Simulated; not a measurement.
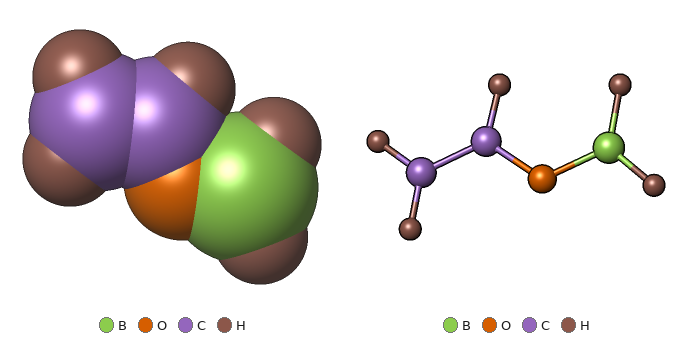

Two views of one molecule.

**What is the molecular formula?**

C2H5BO, 9 atoms: 2 carbon, 5 hydrogen, 1 boron and 1 oxygen.

**How many atoms are distinct by symmetry?**

9: 1 B, 1 O, 1 C, 1 C, 1 H, 1 H, 1 H, 1 H, 1 H.

**Give the symmetry (Schoenflies symbol).**

Cs.

More results for the same structure follow; atom numbers are the same in all pictures, views and colours differ. Computed geometry: PBE0-D4/def2-TZVP optimisation. No frequency run is at hand to confirm it as a minimum.

Geometry

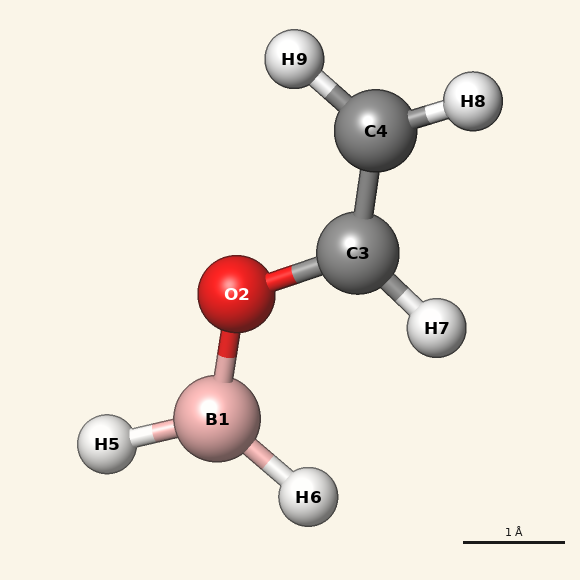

No frequency run is at hand to confirm it as a minimum.

Give these bond angles: O2–B1–H5, O2–B1–H6, B1–O2–C3, O2–C3–C4, O2–C3–H7, C4–C3–H7, C3–C4–H8, C3–C4–H9.

```tsv
angle	degrees
O2–B1–H5	116.7
O2–B1–H6	119.8
B1–O2–C3	122.1
O2–C3–C4	121.5
O2–C3–H7	114.8
C4–C3–H7	123.7
C3–C4–H8	119.7
C3–C4–H9	121.3
```

Electronic properties

No frequency run is at hand to confirm it as a minimum. Properties computed with RKS PBE0-D4/def2-TZVPP.

Predict the main results.

- HOMO energy (Kohn–Sham orbital): −7.51 eV
- LUMO energy (Kohn–Sham orbital): −0.83 eV
- HOMO–LUMO gap: 6.68 eV
- dispersion correction: −10.0 kJ/mol

Dipole moment

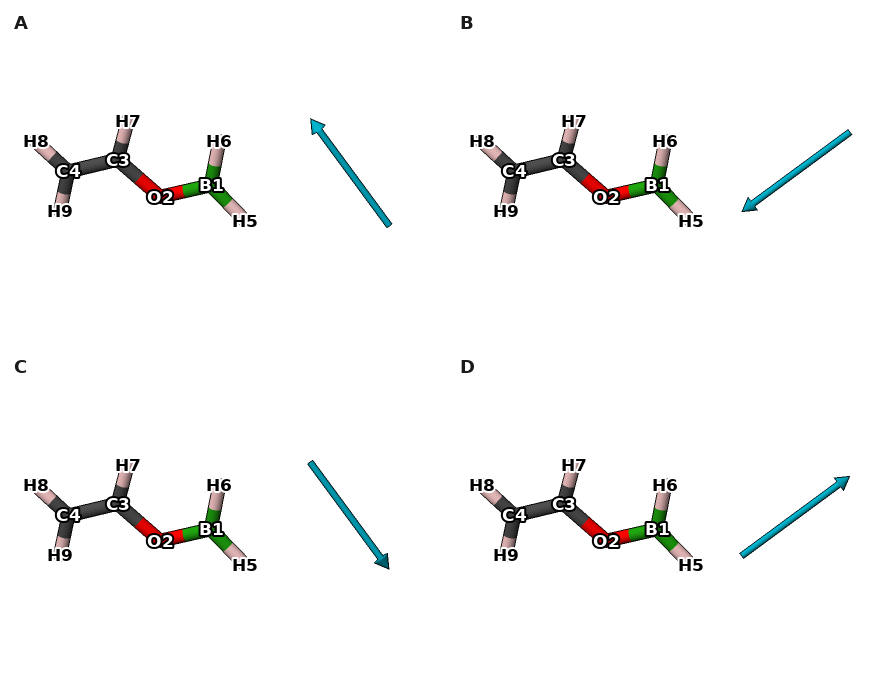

The same molecule four times, each with an arrow. No frequency run is at hand to confirm it as a minimum. Level of theory: RKS PBE0-D4/def2-TZVP.

**Which arrow points along the dipole moment, from the negative to the positive end?**

A. The dipole moment is 1.06 D; it points from the side of H5 to the side of H8 (the outermost atoms at the two ends).

Charges

The questions are on Mulliken charges. No frequency run is at hand to confirm it as a minimum. Level of theory: RKS PBE0-D4/def2-TZVP.

**Which atom carries the highest charge (most positive or least negative)?**

H8, H9 (0.14 e).

**And the lowest?**

C4 (−0.28 e).

List the Mulliken charges.

```
atom  value (e)
  B1       0.06
  O2      −0.20
  C3       0.04
  C4      −0.28
  H5       0.01
  H6      −0.01
  H7       0.11
  H8       0.14
  H9       0.14
```

Mulliken values depend strongly on the basis set and can even reverse the polarity of a bond.

Wall-clock times with 9 atoms in the input: PBE0-D4/def2-TZVPP, 2.5 s; PBE0-D4/def2-TZVP, 21 s. They ran on 2 threads of Arm Neoverse V2. Launch command: `dft run in.yaml --threads 2 --pin off --events-out ev --progress --plain --max-ram 4352MiB`. The times give a sense of scale, and aren't a controlled comparison. The hosts were shared with other jobs. The program was a development build.
